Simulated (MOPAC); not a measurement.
**PM6-DH2 run of C5H6 (Cyclopropylacetylene)**

What is the vertical ionisation energy of C5H6 (Cyclopropylacetylene) at PM6-DH2? 

The results are computed with MOPAC 23.2.5.

3 further runs of the same task are left out: 3 set aside as unsound or not needed.

## Step 1: The system as given

C5H6: 11 atoms, total charge 0, spin state singlet. As SMILES, `C#CC1CC1`. The shape was relaxed beforehand at PM6-DH2.

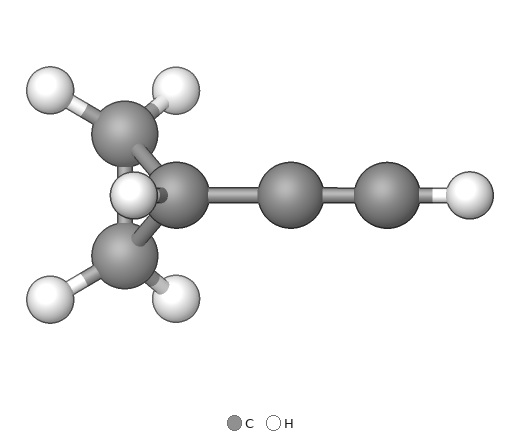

Viewed from a chosen angle; carbon grey, hydrogen white.

## Step 2: Vibrational wavenumbers at PM6-DH2

calc.mop reads:

```
PM6-DH2 THERMO SINGLET FORCE AUX(PRECISION=6) T=10M THREADS=1
Cyclopropylacetylene, PM6-DH2

C -0.872514 1 2.345909 1 0.203629 1
C -0.256166 1 1.312764 1 0.277163 1
C 0.485570 1 0.096905 1 0.374049 1
C -0.247195 1 -1.244587 1 0.357569 1
C 0.583062 1 -0.832569 1 -0.835738 1
H -1.399051 1 3.231076 1 0.142276 1
H 1.373015 1 0.190117 1 1.023857 1
H 0.098294 1 -2.042250 1 1.011077 1
H -1.333093 1 -1.256758 1 0.276887 1
H 1.526167 1 -1.333583 1 -1.041114 1
H 0.086589 1 -0.552262 1 -1.763499 1
```

Launch:

```
$ mopac calc.mop
```

calc.out:

```text
MOPAC v23.2.5
PM6-DH2 CALCULATION RESULTS
[...]
           Empirical Formula: C5 H6  =    11 atoms
      MOLECULAR POINT GROUP   :   Cs
[...]
 DIPOLE           X         Y         Z       TOTAL
 POINT-CHG.     0.949    -0.126    -0.007     0.958
 HYBRID        -0.121    -0.012    -0.000     0.122
 SUM            0.828    -0.138    -0.007     0.840
          GRADIENT NORM =   0.13687
[...]
          ZERO POINT ENERGY      53.500 KCAL/MOL
[...]
 FREQUENCY           203.41         C  4 -- C  5         +22.3% (254.8%)      0.0%
[...]
 FREQUENCY           218.11         C  2 -- C  3         +16.1% (229.4%)      0.1%
[...]
 FREQUENCY          2741.06         C  3 -- H  7         +52.2% ( 73.5%)    100.0%
[...]
 FREQUENCY          2781.64         C  5 -- H 10         +25.1% ( 49.6%)     96.2%
[...]
 FREQUENCY          2785.23         C  4 -- H  8         +25.3% ( 49.7%)     95.7%
[...]
 FREQUENCY          2892.16         C  1 -- H  6         +84.8% ( 96.7%)    100.0%
[...]
   TEMP. (K)   PARTITION FUNCTION   H.O.F.    ENTHALPY  HEAT CAPACITY ENTROPY
                                   KCAL/MOL   CAL/MOLE    CAL/K/MOL  CAL/K/MOL
 298.00  VIB.     0.3371D+01                  1328.8295    11.9034     6.8739
         ROT.     0.6755D+05                   888.2803     2.9808    25.0799
         INT.     0.2277D+06                  2217.1098    14.8842    31.9537
         TRA.     0.5196D+27                  1480.4672     4.9680    38.4818
         TOT.                       66.908    3697.5770    19.8522    70.4355
 200.00  VIB.     0.1756D+01                   456.2363     6.0960     3.4002
         ROT.     0.3714D+05                   596.1613     2.9808    23.8912
[...]
           FORCE CONSTANT IN CARTESIAN COORDINATES (Millidynes/A)
    ATOM   CHEMICAL       X               Y               Z
   NUMBER   SYMBOL  FORCE CONSTANT  FORCE CONSTANT  FORCE CONSTANT
      1       C       23.450687        1.028846        1.020622
      2       C       26.156337        1.565870        1.307140
      3       C       10.116175        8.311136        3.610724
      4       C        6.110128        5.736022        8.085294
      5       C        6.106172        5.348982        8.476290
      6       H        4.445303        0.342393        0.338698
      7       H        1.305766        3.716558        0.495719
      8       H        3.020798        0.762460        1.664045
      9       H        1.456067        2.516469        1.483934
     10       H        3.016560        0.832534        1.598210
[...]
 * JOB ENDED NORMALLY *
[...]
```

It took 0.16 s on 1 thread of Arm Neoverse N1, shared host.

## Step 3: The doublet cation: a single-point energy at PM6-DH2

run.mop reads:

```
pm6-dh2 1scf charge=1 disp aux(precision=9) threads=1
C5H6 energy

C     -0.872514 1     2.345909 1     0.203629 1
C     -0.256166 1     1.312764 1     0.277163 1
C      0.485570 1     0.096905 1     0.374049 1
C     -0.247195 1    -1.244587 1     0.357569 1
C      0.583062 1    -0.832569 1    -0.835738 1
H     -1.399051 1     3.231076 1     0.142276 1
H      1.373015 1     0.190117 1     1.023857 1
H      0.098294 1    -2.042250 1     1.011077 1
H     -1.333093 1    -1.256758 1     0.276887 1
H      1.526167 1    -1.333583 1    -1.041114 1
H      0.086589 1    -0.552262 1    -1.763499 1
```

Launch:

```
$ mopac run.mop
```

run.out, shortened:

```text
MOPAC v23.2.5
PM6-DH2 CALCULATION RESULTS
[...]
           Empirical Formula: C5 H6  =    11 atoms
      MOLECULAR POINT GROUP   :   Cs
[...]
     SCF FIELD WAS ACHIEVED
[...]
     *    WARNING - An energy term is incorrect or missing!
     *    FINAL HEAT OF FORMATION     =    297.15951 KCAL/MOL
     *    SUM OF CONTRIBUTIONS TO HoF =    285.15951 KCAL/MOL
     *                     DIFFERENCE =     12.00000 KCAL/MOL
          TOTAL ENERGY            =       -681.71087 EV
          ELECTRONIC ENERGY       =      -2515.38386 EV
          CORE-CORE REPULSION     =       1833.67299 EV
          COSMO AREA              =        119.50 SQUARE ANGSTROMS
          COSMO VOLUME            =        104.11 CUBIC ANGSTROMS
          IONIZATION POTENTIAL    =         16.862631 EV
          ALPHA SOMO LUMO (EV)    =        -17.009 -5.433
          BETA  SOMO LUMO (EV)    =        -16.863 -9.584
          NO. OF ALPHA ELECTRONS  =         13
          NO. OF BETA  ELECTRONS  =         12
[...]
                             CARTESIAN COORDINATES
[...]
              NET ATOMIC CHARGES AND DIPOLE CONTRIBUTIONS
  ATOM NO.   TYPE          CHARGE      No. of ELECS.   s-Pop       p-Pop
    1          C           0.133360        3.8666     1.18810     2.67854
    2          C           0.032927        3.9671     1.13252     2.83455
    3          C          -0.090240        4.0902     1.08778     3.00246
    4          C          -0.187335        4.1873     1.10756     3.07977
    5          C          -0.187281        4.1873     1.10758     3.07970
    6          H           0.244207        0.7558     0.75579
    7          H           0.227034        0.7730     0.77297
    8          H           0.213136        0.7869     0.78686
    9          H           0.200543        0.7995     0.79946
   10          H           0.213125        0.7869     0.78688
   11          H           0.200524        0.7995     0.79948
 DIPOLE           X         Y         Z       TOTAL
 POINT-CHG.    -0.551     1.000    -0.040     1.143
 HYBRID        -0.030     0.474     0.143     0.496
 SUM           -0.581     1.474     0.103     1.588
[...]
                    (S**2)  =    0.774871
[...]
 * JOB ENDED NORMALLY *
[...]
```

Run time: 0.04 s. Hardware: 1 thread of Arm Neoverse N1, shared host.

## Step 4: What came out

Level: PM6-DH2.

```
                                          quantity           value
                 run 2, PM6-DH2: heat of formation   66.9 kcal/mol
        run 2, PM6-DH2: lowest harmonic wavenumber        203 cm⁻¹
       run 2, PM6-DH2: highest harmonic wavenumber       2892 cm⁻¹
                 run 2, PM6-DH2: zero-point energy    223.8 kJ/mol
                      doublet cation: total energy    -25.05241 Eh
        doublet cation: HOMO energy (over α and β)       -16.86 eV
        doublet cation: LUMO energy (over α and β)        -9.58 eV
                 doublet cation: dispersion energy    -2.09 kJ/mol
                 doublet cation: heat of formation  297.2 kcal/mol
                              doublet cation: ⟨S²⟩           0.775
vertical ionisation energy (to the doublet cation)        9.985 eV
```

Removing an electron at fixed nuclei costs 9.98 eV (230 kcal/mol). All 27 modes (run 2, PM6-DH2) are real, so the shape is a minimum at this level.
